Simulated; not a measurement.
# Ga3N: a trial structure relaxed, part 2 of 4

Aim: relax Ga3N from this start, Li3N type (P6/mmm, No. 191), and see where it ends.

DFT PBE, scalar-relativistic, plane waves, PAW. The steps go on from the part before.

### 3 Rough relaxation on the coarse mesh

Contents of input.yaml:

```yaml
crystal:
  lattice:
    - [4.0906522157, 0.0, 0.0]
    - [-2.0453261078, 3.5426087369, 0.0]
    - [0.0, 0.0, 4.3172589223]
  atoms:
    - { symbol: Ga, position: [0.0, 0.0, 0.5] }
    - { symbol: Ga, position: [0.3333333333, 0.6666666667, 0.0] }
    - { symbol: Ga, position: [0.6666666667, 0.3333333333, 0.0] }
    - { symbol: "N", position: [0.0, 0.0, 0.0] }
basis:
  ecutwfc: 420
kpoints:
  mp_grid: { grid: [6, 6, 4] }
hamiltonian:
  xc: pbe
scf:
  occupations: { method: gaussian, width: 0.1 }
  lower_state_search: "off"
output:
  forces: true
  stress: true
  eigenvalues: true
relax:
  adjacent_minimum: "off"
  f_tol: 0.04
  max_steps: 70
  cell: { stress_tol: 0.4 }
```

Started as:

```
dft run input.yaml --threads 1 --pin off --max-ram 2560MiB --backend cpu --events-out ev --progress --plain --runs-dir out
```

Output:

```text
Warning: RAYON_NUM_THREADS=1 ignored (pool sized by the plan → 1); use --threads N
Engine: dft, x86_64-unknown-linux-gnu
Pseudopotentials: kind: paw
Pseudopotential: Ga, paw, valence charge 13, recommended cutoff 420 eV (normal), Ga.paw
Pseudopotential: N, paw, valence charge 5, recommended cutoff 420 eV (normal), N.paw
Functional definition: PBE
  parameter kappa = 0.804
  parameter beta = 0.06672455060314922
  exchange = pbe_x(kappa = kappa, mu = beta*pi^2/3)
  correlation = pbe_c(beta = beta)
Crystal: 4 atoms, lattice volume = 62.564 Å³
Basis set: ecut = 420 eV, 1203 PW (Γ), exchange–correlation on 60×60×60 points (8 copies of the dense FFT grid, shifted against one another)
Bands: 27, of which v1, the nominal top of the filled ones, is band 22 counted from 1 (21 counted from 0)
Symmetry: 24 space group operations
Space group: P6/mmm (ITA 191), of the structure as read, at distance tolerance 4.0e-5 Å
k-points: 21 of 144
Non-local potential: Ga, projectors of the file, l = 0: 2, l = 1: 2, l = 2: 3, l = 3: 1
Non-local potential: N, projectors of the file, l = 0: 2, l = 1: 2, l = 2: 1
PAW form: soft (Blöchl's): semilocal exchange-correlation on the pseudo side does not see the compensation charge
PAW one-centre angular grid: Ga, 590 points (default); XC on 64 Gauss nodes
PAW one-centre angular grid: N, 110 points (default); XC on 64 Gauss nodes
Initial density: superposition of atomic densities (neutral atoms: chi_scale 0, normalization atom), corrected by the library's trained network
Initial wavefunctions: pseudopotential atomic-orbital guess
Functional: x = pbe(κ = 0.804, μ = 0.2195149727645171), c = pbe(β = 0.06672455060314922)
SCF iter   1: F=—  HF=-11728.955068 eV  |F-HF|=—  |Δ(HF+E_count)|=         —  Δρ=8.67e-3  dr2=7.06e-2  ethr=1.77e-3  ⟨swp⟩=5.5  Hψ=2124  notcnv=0
preconditioner: auto → Resta (q_TF=auto, 2.573 Å⁻¹)  ε∞=5.2  [insulator: Δε(μ)=0.102 eV  Ē_g=15.116 eV  σ=0.100 eV  W_gap=0.50  n_scr=20 (ndim 8)  ℏωp=31.1 eV  f_vac=0.000  D(μ)=2.92/eV (n_scr^D=20)  ε∞_Penn≈5.2]
SCF iter   2: F=—  HF=-11728.943135 eV  |F-HF|=—  |Δ(HF+E_count)|=   1.19e-2  Δρ=4.48e-3  dr2=1.90e-2  ethr=1.60e-4  ⟨swp⟩=1.0  Hψ=735  notcnv=0
preconditioner: auto → Kerker (q_TF=auto, 2.573 Å⁻¹)  [metal: Δε(μ)=0.090 eV  Ē_g=15.130 eV  σ=0.100 eV  W_gap=0.43  n_scr=20 (ndim 8)  ℏωp=31.1 eV  f_vac=0.000  D(μ)=3.41/eV (n_scr^D=28)]
SCF iter   3: F=—  HF=-11728.939700 eV  |F-HF|=—  |Δ(HF+E_count)|=   3.43e-3  Δρ=1.18e-3  dr2=1.05e-3  ethr=4.31e-5  ⟨swp⟩=2.8  Hψ=1024  notcnv=0  defer=1
SCF iter   4: F=—  HF=-11728.939111 eV  |F-HF|=—  |Δ(HF+E_count)|=   5.89e-4  Δρ=5.69e-4  dr2=1.54e-4  ethr=2.38e-6  ⟨swp⟩=2.0  Hψ=1005  notcnv=0  defer=1
SCF iter   5: F=—  HF=-11728.939123 eV  |F-HF|=—  |Δ(HF+E_count)|=   1.25e-5  Δρ=1.03e-4  dr2=1.08e-5  ethr=3.51e-7  ⟨swp⟩=2.6  Hψ=865  notcnv=0  defer=1
SCF iter   6: F=—  HF=-11728.939095 eV  |F-HF|=—  |Δ(HF+E_count)|=   2.83e-5  Δρ=4.37e-5  dr2=1.46e-6  ethr=2.46e-8  ⟨swp⟩=2.1  Hψ=834  notcnv=0  defer=1
SCF iter   7: F=—  HF=-11728.939095 eV  |F-HF|=—  |Δ(HF+E_count)|=   9.24e-8  Δρ=2.73e-5  dr2=5.15e-7  ethr=3.32e-9  ⟨swp⟩=2.0  Hψ=973  notcnv=0  defer=1
SCF iter   8: F=-11728.939094 eV  HF=-11728.939094 eV  |F-HF|=2.16e-8  |Δ(HF+E_count)|=   3.97e-7  Δρ=9.24e-6  dr2=5.85e-8  ethr=2.27e-10  ⟨swp⟩=5.2  Hψ=2622  notcnv=0
SCF 1 converged in 8 iterations: F = -11728.939094 eV  dr2 = 5.85e-8
relax step   1: F+E_penalty+E_count = -11728.93909438 eV  Δ(F+E_penalty+E_count) = +0.000e0 eV  max|allowed force component| = 2.776e-16 eV/Å  Δτ_max = 0.0000 Å  P = +15.549 GPa  Ω = 62.564 Å³  (8 SCF iters, dr2 threshold 1.00e-7 eV, accepted)
Crystal: 4 atoms, lattice volume = 69.474 Å³
Basis set: ecut = 420 eV, 1341 PW (Γ), exchange–correlation on 60×60×60 points (8 copies of the dense FFT grid, shifted against one another)
Initial density: handed on by an earlier stage of this run
Initial wavefunctions: those handed on with the density
iter 1 solved again at ethr=4.53e-5 eV; its pass at ethr=3.10e-3 eV (dr2=1.99e-2 eV) is discarded
SCF iter   1: F=—  HF=-11729.473405 eV  |F-HF|=—  |Δ(HF+E_count)|=         —  Δρ=5.63e-3  dr2=2.01e-2  ethr=4.53e-5  ⟨swp⟩=1.4  Hψ=3425  notcnv=0
preconditioner: auto → Kerker (q_TF=auto, 2.528 Å⁻¹)  [metal: Δε(μ)=0.051 eV  Ē_g=14.767 eV  σ=0.100 eV  W_gap=0.28  n_scr=20 (ndim 8)  ℏωp=29.6 eV  f_vac=0.000  D(μ)=3.52/eV (n_scr^D=28)]
SCF iter   2: F=—  HF=-11729.470985 eV  |F-HF|=—  |Δ(HF+E_count)|=   2.42e-3  Δρ=3.04e-3  dr2=5.53e-3  ethr=4.53e-5  ⟨swp⟩=1.2  Hψ=573  notcnv=0
SCF iter   3: F=—  HF=-11729.470629 eV  |F-HF|=—  |Δ(HF+E_count)|=   3.56e-4  Δρ=8.44e-4  dr2=4.64e-4  ethr=1.26e-5  ⟨swp⟩=2.0  Hψ=1017  notcnv=0
SCF iter   4: F=—  HF=-11729.470359 eV  |F-HF|=—  |Δ(HF+E_count)|=   2.70e-4  Δρ=4.48e-4  dr2=1.24e-4  ethr=1.05e-6  ⟨swp⟩=2.0  Hψ=1014  notcnv=0
SCF iter   5: F=—  HF=-11729.470349 eV  |F-HF|=—  |Δ(HF+E_count)|=   1.01e-5  Δρ=1.05e-4  dr2=9.75e-6  ethr=2.82e-7  ⟨swp⟩=3.0  Hψ=1043  notcnv=0
SCF iter   6: F=—  HF=-11729.470349 eV  |F-HF|=—  |Δ(HF+E_count)|=   1.85e-7  Δρ=3.99e-5  dr2=2.23e-6  ethr=2.21e-8  ⟨swp⟩=2.0  Hψ=797  notcnv=0
SCF iter   7: F=—  HF=-11729.470349 eV  |F-HF|=—  |Δ(HF+E_count)|=   1.31e-7  Δρ=2.71e-5  dr2=4.80e-7  ethr=5.06e-9  ⟨swp⟩=2.0  Hψ=1024  notcnv=0
SCF iter   8: F=-11729.470349 eV  HF=-11729.470349 eV  |F-HF|=4.77e-8  |Δ(HF+E_count)|=   3.56e-7  Δρ=7.12e-6  dr2=6.52e-8  ethr=9.09e-10  ⟨swp⟩=5.6  Hψ=2478  notcnv=0
SCF 2 converged in 8 iterations: F = -11729.470349 eV  dr2 = 6.52e-8
relax step   2: F+E_penalty+E_count = -11729.47034878 eV  Δ(F+E_penalty+E_count) = -5.313e-1 eV  max|allowed force component| = 3.238e-16 eV/Å  Δτ_max = 0.0000 Å  P = +4.701 GPa  Ω = 69.474 Å³  energy of the carried Pulay correction = -7.273e-3 eV  (8 SCF iters, dr2 threshold 4.00e-7 eV, accepted)
Crystal: 4 atoms, lattice volume = 73.530 Å³
Basis set: ecut = 420 eV, 1461 PW (Γ), exchange–correlation on 60×60×60 points (8 copies of the dense FFT grid, shifted against one another)
iter 1 solved again at ethr=1.18e-4 eV; its pass at ethr=3.10e-3 eV (dr2=5.19e-2 eV) is discarded
SCF iter   1: F=—  HF=-11729.709480 eV  |F-HF|=—  |Δ(HF+E_count)|=         —  Δρ=8.72e-3  dr2=5.16e-2  ethr=1.18e-4  ⟨swp⟩=1.0  Hψ=3416  notcnv=0
preconditioner: auto → Kerker (q_TF=auto, 2.505 Å⁻¹)  [metal: Δε(μ)=0.029 eV  Ē_g=14.546 eV  σ=0.100 eV  W_gap=0.16  n_scr=20 (ndim 8)  ℏωp=28.7 eV  f_vac=0.000  D(μ)=2.26/eV (n_scr^D=20)]
SCF iter   2: F=—  HF=-11729.700834 eV  |F-HF|=—  |Δ(HF+E_count)|=   8.65e-3  Δρ=4.28e-3  dr2=1.65e-2  ethr=1.17e-4  ⟨swp⟩=1.0  Hψ=567  notcnv=0
SCF iter   3: F=—  HF=-11729.697603 eV  |F-HF|=—  |Δ(HF+E_count)|=   3.23e-3  Δρ=1.03e-3  dr2=1.57e-3  ethr=3.76e-5  ⟨swp⟩=2.0  Hψ=876  notcnv=0
SCF iter   4: F=—  HF=-11729.697005 eV  |F-HF|=—  |Δ(HF+E_count)|=   5.98e-4  Δρ=6.63e-4  dr2=1.70e-4  ethr=3.57e-6  ⟨swp⟩=2.0  Hψ=1042  notcnv=0
SCF iter   5: F=—  HF=-11729.696961 eV  |F-HF|=—  |Δ(HF+E_count)|=   4.42e-5  Δρ=1.03e-4  dr2=1.78e-5  ethr=3.86e-7  ⟨swp⟩=2.0  Hψ=988  notcnv=0
SCF iter   6: F=—  HF=-11729.696956 eV  |F-HF|=—  |Δ(HF+E_count)|=   4.22e-6  Δρ=5.47e-5  dr2=1.62e-6  ethr=4.04e-8  ⟨swp⟩=2.0  Hψ=1033  notcnv=0
SCF iter   7: F=-11729.696955 eV  HF=-11729.696955 eV  |F-HF|=7.32e-8  |Δ(HF+E_count)|=   1.20e-6  Δρ=2.12e-5  dr2=3.72e-7  ethr=9.09e-10  ⟨swp⟩=7.0  Hψ=3057  notcnv=0
SCF 3 converged in 7 iterations: F = -11729.696955 eV  dr2 = 3.72e-7
relax step   3: F+E_penalty+E_count = -11729.69695513 eV  Δ(F+E_penalty+E_count) = -2.266e-1 eV  max|allowed force component| = 1.573e-16 eV/Å  Δτ_max = 0.0000 Å  P = -0.367 GPa  Ω = 73.530 Å³  energy of the carried Pulay correction = -1.102e-2 eV  (7 SCF iters, dr2 threshold 4.00e-7 eV, accepted)
[... from here on, the SCF cycles and remarks between the steps are left out ...]
relax step   4: F+E_penalty+E_count = -11730.01327043 eV  Δ(F+E_penalty+E_count) = -3.163e-1 eV  max|allowed force component| = 2.082e-16 eV/Å  Δτ_max = 0.0000 Å  P = -2.206 GPa  Ω = 74.011 Å³  energy of the carried Pulay correction = -1.108e-2 eV  (8 SCF iters, dr2 threshold 4.00e-7 eV, accepted)
relax step   5: F+E_penalty+E_count = -11730.23959069 eV  Δ(F+E_penalty+E_count) = -2.263e-1 eV  max|allowed force component| = 1.758e-16 eV/Å  Δτ_max = 0.0000 Å  P = -1.135 GPa  Ω = 73.222 Å³  energy of the carried Pulay correction = -9.973e-3 eV  (7 SCF iters, dr2 threshold 4.00e-7 eV, accepted)
relax step   6: F+E_penalty+E_count = -11730.25936739 eV  Δ(F+E_penalty+E_count) = -1.978e-2 eV  max|allowed force component| = 1.457e-16 eV/Å  Δτ_max = 0.0000 Å  P = +1.238 GPa  Ω = 71.992 Å³  energy of the carried Pulay correction = -8.526e-3 eV  (8 SCF iters, dr2 threshold 4.00e-7 eV, accepted)
relax step   7: F+E_penalty+E_count = -11730.27257567 eV  Δ(F+E_penalty+E_count) = -1.321e-2 eV  max|allowed force component| = 8.095e-17 eV/Å  Δτ_max = 0.0000 Å  P = -0.181 GPa  Ω = 72.821 Å³  energy of the carried Pulay correction = -9.421e-3 eV  (7 SCF iters, dr2 threshold 4.00e-7 eV, accepted)
relax step   8: F+E_penalty+E_count = -11730.37256641 eV  Δ(F+E_penalty+E_count) = -9.999e-2 eV  max|allowed force component| = 9.714e-17 eV/Å  Δτ_max = 0.0000 Å  P = +1.612 GPa  Ω = 72.821 Å³  stress off target by 2.47e0 GPa  SCF on the basis re-selected at this cell (its energy is not comparable with the rows above)  (8 SCF iters)
relax step   9: F+E_penalty+E_count = -11730.39597303 eV  Δ(F+E_penalty+E_count) = -2.341e-2 eV  max|allowed force component| = 2.035e-16 eV/Å  Δτ_max = 0.0000 Å  P = +0.715 GPa  Ω = 74.827 Å³  energy of the carried Pulay correction = -2.507e-3 eV  (6 SCF iters, dr2 threshold 4.00e-7 eV, accepted)
relax step  10: F+E_penalty+E_count = -11730.40582302 eV  Δ(F+E_penalty+E_count) = -9.850e-3 eV  max|allowed force component| = 1.133e-16 eV/Å  Δτ_max = 0.0000 Å  P = +0.297 GPa  Ω = 76.672 Å³  energy of the carried Pulay correction = -5.236e-3 eV  (7 SCF iters, dr2 threshold 4.00e-7 eV, accepted)
relax step  11: F+E_penalty+E_count = -11730.40022929 eV  Δ(F+E_penalty+E_count) = +5.594e-3 eV  max|allowed force component| = 1.226e-16 eV/Å  Δτ_max = 0.0000 Å  P = -0.355 GPa  Ω = 78.702 Å³  energy of the carried Pulay correction = -8.726e-3 eV  (7 SCF iters, dr2 threshold 4.00e-7 eV, rejected (line search))
relax step  12: F+E_penalty+E_count = -11730.40584973 eV  Δ(F+E_penalty+E_count) = -2.671e-5 eV  max|allowed force component| = 7.401e-17 eV/Å  Δτ_max = 0.0000 Å  P = -0.008 GPa  Ω = 77.574 Å³  energy of the carried Pulay correction = -6.713e-3 eV  (8 SCF iters, accepted)
Basis set: ecut = 420 eV, 1495 PW (Γ), exchange–correlation on 72×72×50 points (8 copies of the dense FFT grid, shifted against one another)
iter 1 solved again at ethr=1.46e-7 eV; its pass at ethr=3.10e-3 eV (dr2=6.44e-5 eV) is discarded
SCF iter   1: F=—  HF=-11730.407583 eV  |F-HF|=—  |Δ(HF+E_count)|=         —  Δρ=9.95e-4  dr2=3.66e-5  ethr=1.46e-7  ⟨swp⟩=3.0  Hψ=3394  notcnv=0
preconditioner: auto → Kerker (q_TF=auto, 2.482 Å⁻¹)  [metal: Δε(μ)=0.051 eV  Ē_g=14.559 eV  σ=0.100 eV  W_gap=0.26  n_scr=20 (ndim 8)  ℏωp=28.0 eV  f_vac=0.000  D(μ)=3.35/eV (n_scr^D=26)]
SCF iter   2: F=—  HF=-11730.411822 eV  |F-HF|=—  |Δ(HF+E_count)|=   4.24e-3  Δρ=5.04e-4  dr2=7.13e-6  ethr=8.32e-8  ⟨swp⟩=2.0  Hψ=704  notcnv=0
SCF iter   3: F=—  HF=-11730.413208 eV  |F-HF|=—  |Δ(HF+E_count)|=   1.39e-3  Δρ=7.06e-5  dr2=2.06e-7  ethr=1.62e-8  ⟨swp⟩=2.0  Hψ=1033  notcnv=0
SCF iter   4: F=—  HF=-11730.413235 eV  |F-HF|=—  |Δ(HF+E_count)|=   2.76e-5  Δρ=1.85e-5  dr2=7.41e-8  ethr=4.68e-10  ⟨swp⟩=2.0  Hψ=1032  notcnv=0
SCF iter   5: F=—  HF=-11730.413236 eV  |F-HF|=—  |Δ(HF+E_count)|=   1.08e-6  Δρ=3.37e-6  dr2=7.16e-9  ethr=1.68e-10  ⟨swp⟩=2.0  Hψ=1004  notcnv=0
SCF iter   6: F=-11730.413236 eV  HF=-11730.413236 eV  |F-HF|=2.04e-10  |Δ(HF+E_count)|=   3.13e-9  Δρ=6.73e-7  dr2=5.05e-10  ethr=5.82e-12  ⟨swp⟩=4.3  Hψ=2028  notcnv=0
SCF 13 converged in 6 iterations: F = -11730.413236 eV  dr2 = 5.05e-10
relax step  13: F+E_penalty+E_count = -11730.41323616 eV  Δ(F+E_penalty+E_count) = -7.386e-3 eV  max|allowed force component| = 3.932e-17 eV/Å  Δτ_max = 0.0000 Å  P = -0.006 GPa  Ω = 77.574 Å³  stress off target by 6.27e-2 GPa  SCF on the basis re-selected at this cell (its energy is not comparable with the rows above)  (6 SCF iters)
basis re-selected at this cell: Δ(F+E_penalty+E_count) = -7.386e-3 eV, ΔP = +0.002 GPa vs the last step (what re-selecting the basis moved, of the pressure what is left beyond the Pulay correction that the steps carried, after the strain that the cell walked since its last selection, with what the two solves' SCF thresholds leave and, on support functions, any second-order correction that the steps lacked; it is no measure of the basis error at this ecutwfc). The dense FFT grid was sized anew with the basis: this SCF ran on 36×36×25 points, the steps before it on 32×32×27, so part of this shift can come from that change (see relax.cell in the input reference). This SCF's stress stands 6.27e-2 GPa from its target on what of the cell is left free (relax.cell.stress_tol is 4.00e-1 GPa) and its largest allowed force component is 3.93e-17 eV/Å (relax.f_tol is 4.00e-2 eV/Å): within both
SCF converged after 6 iterations
Free energy (F): -11730.413236 eV
Harris-Foulkes:  -11730.413236 eV  (|F-HF|=2.04e-10)
Internal energy: -11730.396520 eV  (E = F + TS)
E sigma→0 (E₀):  -11730.404878 eV
Entropy (-TS):   -0.016716 eV (-4.179 meV/atom)
Fermi energy:    7.049234 eV
--- Per-component energies (eV) ---
  E_band       = -204.719998
  E_kinetic    = 467.344980
  E_local      = -6181.893870  (includes V_loc(G=0)·N_el)
  E_nonlocal   = 1312.957592
  E_hartree    = 2838.038352
  E_xc         = -265.544907
  E_vxc        = -246.816621  (∫ρ·V_xc dr)
  E_paw        = -6081.494366  (= ΣΔE_a)
  E_vpaw       = -1232.389484  (= ΣTr[D̂ρ^β])
  E_aug_tail   = -0.000210  (compensation charges beyond the density's cutoff)
  E_ewald      = -3819.804091
  E_smearing   = -0.016716  (= −TS)
  E_closure    = -0.000000  (closes the sum)
  Σ components = -11730.413236   (vs F -11730.413236, Δ=0.00e0)
--- Forces (eV/Å), atoms counted from 1 ---
  atom   1  Ga     0.00000000    -0.00000000     0.00000000
  atom   2  Ga    -0.00000000     0.00000000    -0.00000000
  atom   3  Ga     0.00000000     0.00000000     0.00000000
  atom   4  N      0.00000000     0.00000000     0.00000000
  max |Σ_I F_I| component: 5.26e-31 eV/Å
--- Stress (GPa, compression-positive) ---
        0.021818      -0.000000      -0.000000
       -0.000000       0.021818       0.000000
       -0.000000       0.000000      -0.062694
  P = ⅓ Tr σ = -0.0064 GPa (-0.064 kbar)
--- Band table (eV; the first three rows and the last of 21) ---
  k-point 0: bands = ["-9.4297", "-7.8992", "-7.8992", "-7.7879", "-7.7879", "-7.6191", "-7.6191", "-7.6142", "-7.5694", "-7.5694", "-7.5448", "-7.5448", "-7.4788", "-7.4788", "-7.4749", "-6.1250", "0.0501", "2.1950", "3.5541", "3.5541", "5.3964", "6.5075", "6.8492", "6.8492", "10.2480", "11.6330", "11.6330"]
  k-point 1: bands = ["-8.9887", "-7.9034", "-7.9034", "-7.8245", "-7.8245", "-7.6184", "-7.6184", "-7.6130", "-7.5715", "-7.5715", "-7.5314", "-7.5314", "-7.4859", "-7.4859", "-7.4571", "-6.4582", "-0.2004", "1.1263", "4.0221", "4.0221", "5.8818", "7.1362", "7.2798", "7.2798", "10.4104", "10.5922", "10.5922"]
  k-point 2: bands = ["-8.1615", "-7.9077", "-7.9077", "-7.8585", "-7.8585", "-7.7469", "-7.6176", "-7.6176", "-7.5736", "-7.5736", "-7.5184", "-7.5184", "-7.4950", "-7.4950", "-7.4392", "-7.0785", "-0.7919", "1.0786", "4.6438", "4.6438", "6.0375", "6.6435", "7.8590", "7.8590", "9.3552", "9.3552", "10.1672"]
  k-point 20: bands = ["-8.1611", "-7.8963", "-7.8963", "-7.8450", "-7.8450", "-7.8233", "-7.6241", "-7.6241", "-7.6079", "-7.5417", "-7.5417", "-7.4798", "-7.4609", "-7.4609", "-7.4274", "-7.0048", "-0.3159", "1.4555", "1.4555", "5.5014", "5.5014", "6.4831", "6.4831", "7.4107", "10.5901", "12.1841", "12.1841"]
--- Relaxed structure (11 steps of the walk, 10 accepted, 2 SCFs on fresh bases) ---
  F+E_penalty+E_count = -11730.41323616 eV   max|allowed force component| = 3.932e-17 eV/Å   (the final SCF, on the basis selected at the relaxed cell)
  cell:  # Å, volume = 77.5744 Å³
    - [4.894312569699509, -3.453872501387311e-11, -4.739802358253134e-18]
    - [-2.4471562848198425, 4.23859901943854, 2.3699011790976003e-18]
    - [-5.002369534717709e-18, 1.0821423921645487e-33, 3.7394228502627316]
  atoms:
    - { symbol: Ga, position: [2.0222264416065976e-33, 5.9234912023373255e-34, 0.5] }
    - { symbol: Ga, position: [0.33333333333333337, 0.6666666666666669, -3.9536783396731264e-35] }
    - { symbol: Ga, position: [0.6666666666666667, 0.33333333333333337, 9.62964972193618e-35] }
    - { symbol: N, position: [-3.3808372191870263e-34, -1.2345325832739784e-34, 1.4870005706932874e-35] }
```

Wall time 41 s (1 thread of Intel Xeon Platinum 8488C (Sapphire Rapids), shared host); peak memory 0.4 GiB.

Step by step:

```csv
step,energy from step 1 (eV/cell),largest force component (eV/Å),pressure (GPa),volume (Å³)
1,0.0000,0.0000,15.55,62.56
2,-0.5313,0.0000,4.70,69.47
3,-0.7579,0.0000,-0.37,73.53
4,-1.0742,0.0000,-2.21,74.01
5,-1.3005,0.0000,-1.13,73.22
6,-1.3203,0.0000,1.24,71.99
7,-1.3335,0.0000,-0.18,72.82
8,-1.4335,0.0000,1.61,72.82
9,-1.4569,0.0000,0.72,74.83
10,-1.4667,0.0000,0.30,76.67
11,-1.4611,0.0000,-0.35,78.70
12,-1.4668,0.0000,-0.01,77.57
13,-1.4741,0.0000,-0.01,77.57
```

Step 1 is the start. Steps 8, 13 each repeat the geometry before them on a plane-wave basis chosen anew, so the energy can jump there without any move. Step 11 was tried and not accepted.

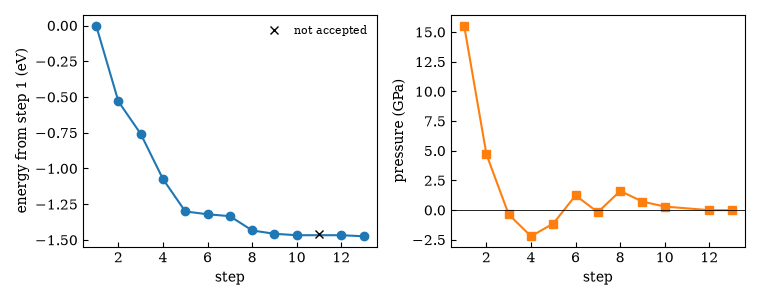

Energy and pressure along the relaxation.

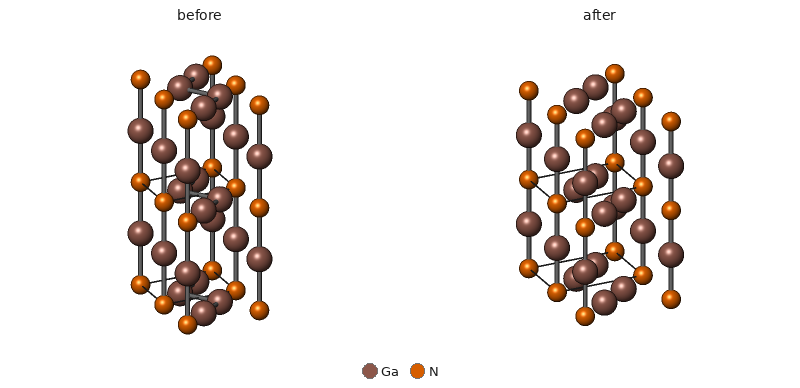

Before and after, at one scale.

|  | before | after | change |
| --- | --- | --- | --- |
| a (Å) | 4.091 | 4.894 | +19.6 % |
| b (Å) | 4.091 | 4.894 | +19.6 % |
| c (Å) | 4.317 | 3.739 | -13.4 % |
| volume (Å³/atom) | 15.64 | 19.39 | +24.0 % |
| shortest distance (Å) | 2.159 | 1.870 | -13.4 % |
| space group (0.01 Å) | P6/mmm | P6/mmm | same |

The run keeps the 24 symmetry operations of the start, so it could not have lowered the symmetry.

(Part 2 of 4 ends here.)
